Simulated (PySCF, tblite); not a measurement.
# C5H13BrSi2: geometry, infrared bands and NMR shifts, part 2 of 2

tblite 0.8.0 and PySCF 2.14.0. Atoms count from 0. The steps go on from the part before.

## (3) Vibrational analysis with GFN2-xTB

The job: settings as JSON, then the geometry in Å.

```
{"job": {"kind": "ir", "xc": "GFN2-xTB", "basis": "xTB"}, "charge": 0, "multiplicity": 1}
C     -2.452558    -0.589840     1.054761
C     -1.729644     0.262003     0.059768
C     -2.561320     1.354811    -0.541282
C     -0.454683     0.077545    -0.280870
Si     0.703286    -1.228135     0.394484
C      2.435091    -0.962808    -0.373487
Si     3.367870     0.578289     0.175200
Br     2.470043     2.353615    -0.818041
H     -1.798765    -1.340324     1.488350
H     -2.858959     0.029876     1.853896
H     -3.291361    -1.093409     0.573601
H     -3.415166     0.929971    -1.069351
H     -2.950488     2.005423     0.241640
H     -1.980294     1.955352    -1.235733
H     -0.048001     0.757281    -1.020949
H      0.284447    -2.595685     0.050281
H      0.867047    -1.145640     1.856856
H      2.344657    -0.965055    -1.460780
H      3.047005    -1.828465    -0.119896
H      4.756942     0.600629    -0.273185
H      3.255931     0.861509     1.598969
```

Output:

```text
mode    cm-1     km/mol
  1      20.9      3.45
  2      26.8      2.29
  3      57.6      2.27
  4      76.1      0.18
  5      90.8      4.39
  6     124.0      1.55
  7     145.4      1.79
  8     171.2      5.74
  9     183.3      0.27
 10     245.4      5.04
 11     364.1      2.08
 12     403.7      7.96
 13     433.9      9.50
 14     441.4     10.74
 15     462.8     19.78
 16     485.1     69.63
 17     589.1     13.15
 18     595.4     15.15
 19     613.3     19.57
 20     702.0    351.17
 21     710.2     67.89
 22     762.1    183.76
 23     783.2    300.27
 24     788.2    414.36
 25     802.3     49.79
 26     805.5    293.83
 27     836.2     92.92
 28     916.1     27.67
 29     971.5      0.50
 30     984.6      2.70
 31    1026.3     13.15
 32    1070.8      6.65
 33    1079.5     10.35
 34    1143.7     90.23
 35    1181.1     23.33
 36    1325.4      6.35
 37    1398.4     14.90
 38    1408.0      9.72
 39    1457.7      1.35
 40    1471.8      1.30
 41    1475.0      1.76
 42    1483.0     19.12
 43    1484.9      9.50
 44    1687.5    178.96
 45    2168.9    349.88
 46    2200.1    309.46
 47    2289.4    345.85
 48    2327.6    220.66
 49    2964.8     43.47
 50    2980.6     17.25
 51    2993.8      2.36
 52    2997.5     44.63
 53    3007.8      2.23
 54    3014.1     62.44
 55    3031.8     25.53
 56    3053.1     31.89
 57    3060.6     32.94
```

Hardware: 1 thread of Arm Neoverse N1, shared host.

The strongest bands and the atoms that carry them (share of the mass-weighted mode):

```tsv
cm⁻¹	km/mol	atoms
702	351.2	H20 25 %, H15 24 %, H19 17 %, Si4 11 %
783	300.3	H19 37 %, H20 36 %, H16 11 %
788	414.4	Si4 17 %, C3 14 %, H19 11 %
806	293.8	H16 34 %, H15 29 %, H19 10 %
2169	349.9	H16 87 %
2200	309.5	H15 88 %
2289	345.9	H19 90 %
2328	220.7	H20 90 %
```

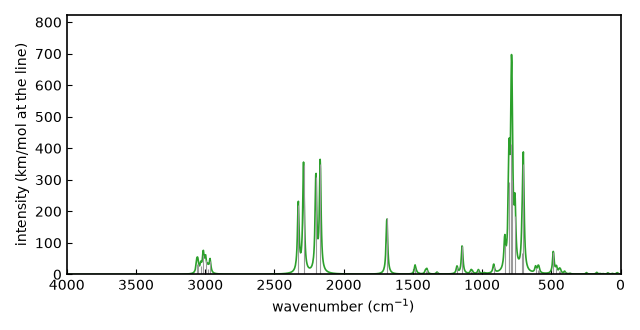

The infrared spectrum from these modes, unscaled. Lines are broadened to a width of 14 cm⁻¹ (Lorentzian).

## (4) NMR shieldings: PBE0/pcSseg-1

The job, as its differences from that of step 3:

```diff
@@ -1,2 +1,2 @@
-{"job": {"kind": "ir", "xc": "GFN2-xTB", "basis": "xTB"}, "charge": 0, "multiplicity": 1}
+{"job": {"kind": "nmr", "xc": "PBE0", "basis": "pcSseg-1"}, "charge": 0, "multiplicity": 1}
 C     -2.452558    -0.589840     1.054761
```

With the program's defaults for keys left out, this is: GIAO PBE0/pcSseg-1 NMR shielding, non-relativistic, gas phase.

Output:

```text
coarse grid: 78192 points
cycle   1  E = -3350.3588364376  dE = -6.587e-01  |g| = 8.321e-01  |ddm| = 4.171e+00
cycle   2  E = -3350.3497389192  dE =  9.098e-03  |g| = 6.175e-01  |ddm| = 1.007e+00
cycle   3  E = -3350.4254592058  dE = -7.572e-02  |g| = 1.735e-01  |ddm| = 7.116e-01
cycle   4  E = -3350.4326548080  dE = -7.196e-03  |g| = 5.931e-02  |ddm| = 2.097e-01
cycle   5  E = -3350.4334786614  dE = -8.239e-04  |g| = 1.688e-02  |ddm| = 6.595e-02
cycle   6  E = -3350.4335454346  dE = -6.677e-05  |g| = 3.054e-03  |ddm| = 1.530e-02
cycle   7  E = -3350.4335475958  dE = -2.161e-06  |g| = 8.868e-04  |ddm| = 3.203e-03
final grid: 162808 points
cycle   8  E = -3350.4335789302  dE = -2.306e-08  |g| = 1.039e-03  |ddm| = 3.252e-03
cycle   9  E = -3350.4335787481  dE =  1.822e-07  |g| = 1.327e-03  |ddm| = 2.089e-03
cycle  10  E = -3350.4335791890  dE = -4.409e-07  |g| = 1.480e-04  |ddm| = 1.237e-03
cycle  11  E = -3350.4335791945  dE = -5.512e-09  |g| = 2.432e-05  |ddm| = 1.377e-04
cycle  12  E = -3350.4335791946  dE = -1.519e-10  |g| = 8.075e-06  |ddm| = 3.417e-05
converged SCF energy = -3350.4335791946

GIAO shielding tensors (ppm)
atom      isotropic    diamagn.    paramagn.     s11        s22        s33       span
  0 C      160.103     249.740     -89.637    147.233    149.009    184.068     36.835
  1 C       21.329     261.346    -240.017   -107.554     12.547    158.995    266.549
  2 C      155.617     247.852     -92.235    134.572    145.066    187.212     52.640
  3 C       64.313     264.560    -200.247    -32.124     85.754    139.309    171.433
  4 Si     405.874     883.267    -477.394    374.883    394.238    448.501     73.619
  5 C      190.169     258.195     -68.026    175.468    189.112    205.928     30.461
  6 Si     358.782     877.682    -518.900    304.965    371.181    400.201     95.236
  7 Br    2744.502    3127.355    -382.853   2599.742   2742.766   2890.996    291.254
  8 H       29.868      32.701      -2.833     24.876     31.095     33.633      8.757
  9 H       29.877      29.895      -0.018     26.625     27.933     35.074      8.449
 10 H       29.850      29.309       0.541     26.456     27.729     35.364      8.908
 11 H       29.753      28.733       1.019     26.226     27.904     35.128      8.902
 12 H       29.770      29.331       0.439     26.637     27.956     34.718      8.081
 13 H       29.691      31.414      -1.723     25.296     30.147     33.629      8.333
 14 H       25.719      37.119     -11.400     20.995     23.694     32.467     11.472
 15 H       26.932      31.100      -4.169     22.511     26.081     32.203      9.692
 16 H       27.056      31.859      -4.803     23.605     26.410     31.153      7.548
 17 H       31.344      32.528      -1.184     27.562     29.106     37.364      9.801
 18 H       31.805      29.232       2.573     25.901     28.676     40.838     14.936
 19 H       26.098      26.278      -0.180     20.746     24.690     32.857     12.111
 20 H       26.404      28.166      -1.763     22.436     24.624     32.151      9.715
```

It took 2 min on 1 thread of Arm Neoverse N1, shared host; peak memory 1.2 GiB.

The references, computed at this level on geometries of the same kind, shield at (ppm): 1H TMS 31.72, 13C TMS 186.9, 29Si TMS 349.2, 79Br HBr 2622. Their shielding less the atom's gives the shift. The references are single molecules in the gas phase. Atoms listed in one row are averaged.

```tsv
atoms	environment	σ (ppm)	δ (ppm)	δ scaled to CDCl3
C1	fully substituted alkene carbon	21.3	165.6	159.7
C3	alkene CH	64.3	122.6	117.8
C2	allylic methyl carbon	155.6	31.3	28.6
C0	allylic methyl carbon	160.1	26.8	24.3
C5	sp3 CH2 bonded to 2 Si	190.2	-3.2	-5.1
H14	hydrogen on an alkene CH	25.72	6.00	5.76
H19, H20	hydrogen on a silicon bonded to C, Br	26.25	5.47	–
H15, H16	hydrogen on a silicon bonded to 2 C	26.99	4.72	–
H11, H12, H13	hydrogen on an allylic methyl carbon	29.74	1.98	1.97
H8, H9, H10	hydrogen on an allylic methyl carbon	29.86	1.85	1.85
H17, H18	hydrogen on an sp3 CH2 bonded to 2 Si	31.57	0.14	0.24
Si6	silicon bonded to C, Br, 2 H	358.8	-9.6	–
Si4	silicon bonded to 2 C, 2 H	405.9	-56.7	–
Br7	bromine bonded to Si	2745	-122	–
```

The scaled column applies a straight-line fit of computed shieldings to shifts measured in CDCl3, with any fitted terms for Cl, Br or S neighbours (root-mean-square error 0.16 ppm for H, 1.9 ppm for C).

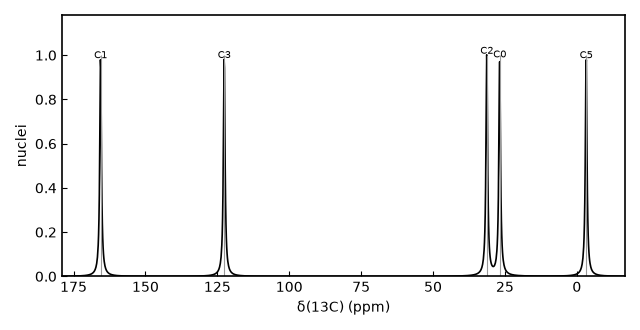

13C lines at the computed shifts, without couplings. Lines are broadened to a width of 0.68 ppm (Lorentzian).

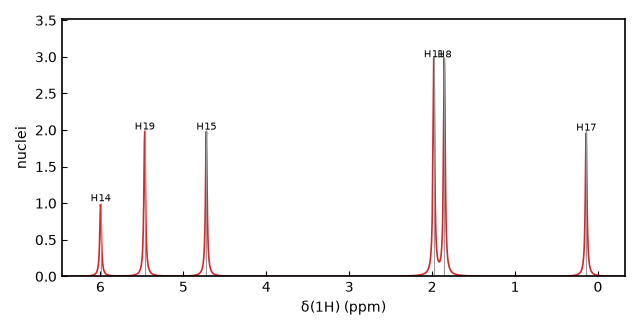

1H lines at the computed shifts, without couplings. Lines are broadened to a width of 0.02 ppm (Lorentzian).

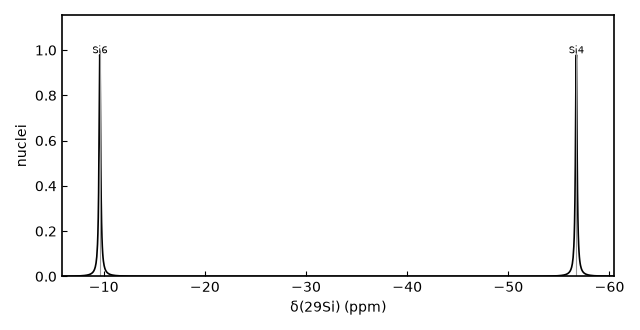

29Si lines at the computed shifts, without couplings. Lines are broadened to a width of 0.19 ppm (Lorentzian).

The run also stored atomic charges by several schemes (e):

```tsv
atoms	Mulliken	IAO	Hirshfeld	ESP fit
C0	-0.18	-0.42	-0.11	-0.51
C1	-0.43	0.07	0.03	0.50
C2	-0.15	-0.43	-0.12	-0.70
C3	-0.32	-0.48	-0.17	-0.67
Si4	0.66	0.75	0.32	0.52
C5	-0.87	-0.83	-0.25	-0.36
Si6	0.74	0.74	0.34	0.26
Br7	-0.40	-0.28	-0.11	-0.20
```

ESP fit charges:

C0 -0.51; C1 0.50; C2 -0.70; C3 -0.67; Si4 0.52; C5 -0.36; Si6 0.26; Br7 -0.20; H8 0.14; H9 0.15; H10 0.15; H11 0.18; H12 0.19; H13 0.20; H14 0.23; H15 -0.14; H16 -0.12; H17 0.11; H18 0.13; H19 -0.04; H20 -0.03

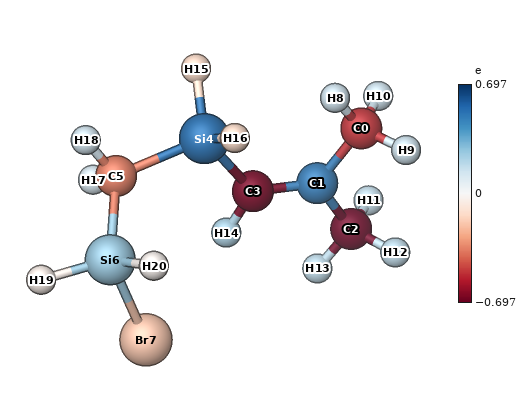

ESP fit charges, as colours on the atoms.

Mayer bond orders: C0–C1 1.07, C1–C2 1.06, C1–C3 1.91, C3–Si4 0.91, Si4–C5 0.90, C5–Si6 0.94, Si6–Br7 0.90.

Orbitals, density, ELF and potential are computed afterwards from the orbital file.

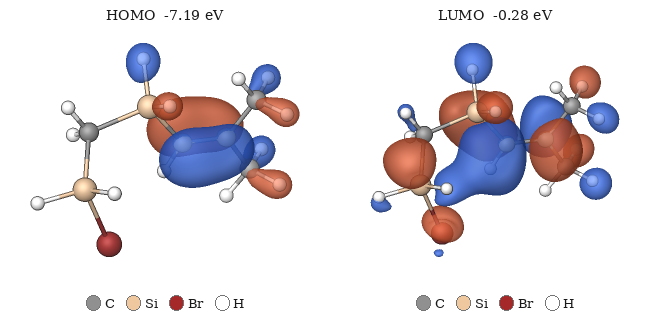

PBE0/pcSseg-1 orbitals near the gap, drawn at the value that encloses 70 % of each; the two colours are the two signs.

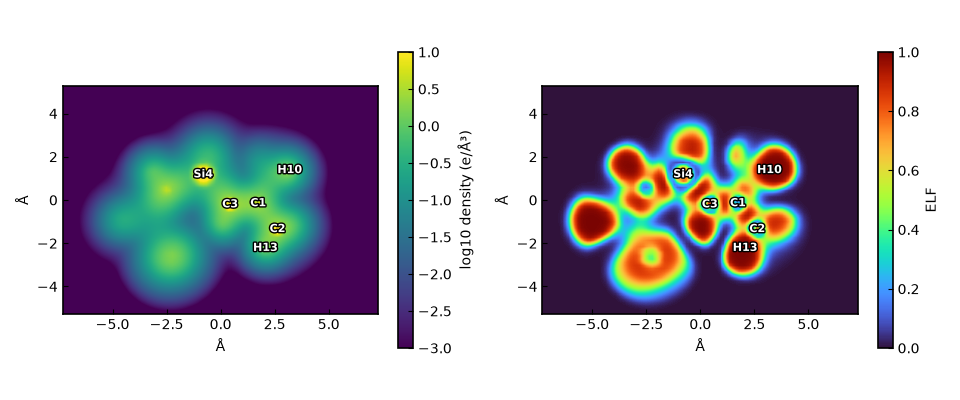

Density (left) and ELF (right) in a plane through or near 6 of the atoms.

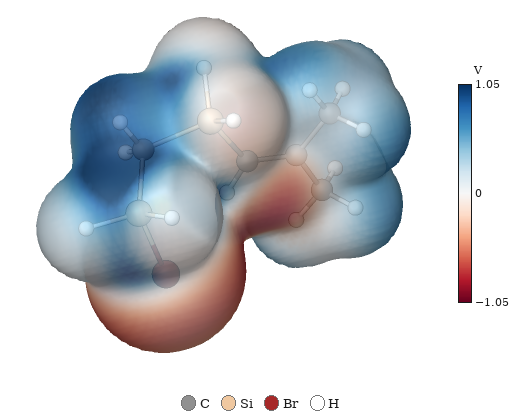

The potential that a unit positive charge feels on the 0.002 e/bohr³ surface, from -0.72 V near C3 to 1.05 V near H18.

## (5) Results

The summary covers parts 1 to 2.

| quantity | value |
| --- | --- |
| strongest single infrared mode (GFN2-xTB) | 788 cm⁻¹, 414 km/mol |
| zero-point energy (GFN2-xTB) | 99.2 kcal/mol |
| 13C shifts against TMS (PBE0/pcSseg-1) | 165.6, 122.6, 31.3, 26.8, -3.2 ppm |
| 1H shifts against TMS (PBE0/pcSseg-1, means over atoms taken as alike) | 6.00, 5.47, 4.72, 1.98, 1.85, 0.14 ppm |
| 29Si shifts against TMS (PBE0/pcSseg-1) | -9.6, -56.7 ppm |
| 79Br shifts against HBr (PBE0/pcSseg-1) | -122 ppm |
| surface potential, least and greatest | -0.72 V and 1.05 V |

Relaxing lowered the energy by 0.735 eV in 287 steps; the close pair that moved most is C0–H9, from 1.142 to 1.090 Å. All 57 modes are real, so the xTB geometry is a minimum. The strongest single mode, at 788 cm⁻¹, has its largest shares on Si4, C3 and H19 (the list is cut at 3 atoms). Unscaled tight-binding wavenumbers are off by several per cent, some by more. Its intensities can rank the bands wrongly. The most deshielded hydrogen is H14 (hydrogen on an alkene CH), at 6.00 ppm: a vinylic proton, deshielded by the sp2 carbon and the C=C anisotropy. At PBE0/pcSseg-1: The largest span, 291 ppm, is at Br7, where the paramagnetic term is -383 ppm. Spin-orbit coupling is left out, which matters for shieldings and couplings at and beside the heavy atoms.
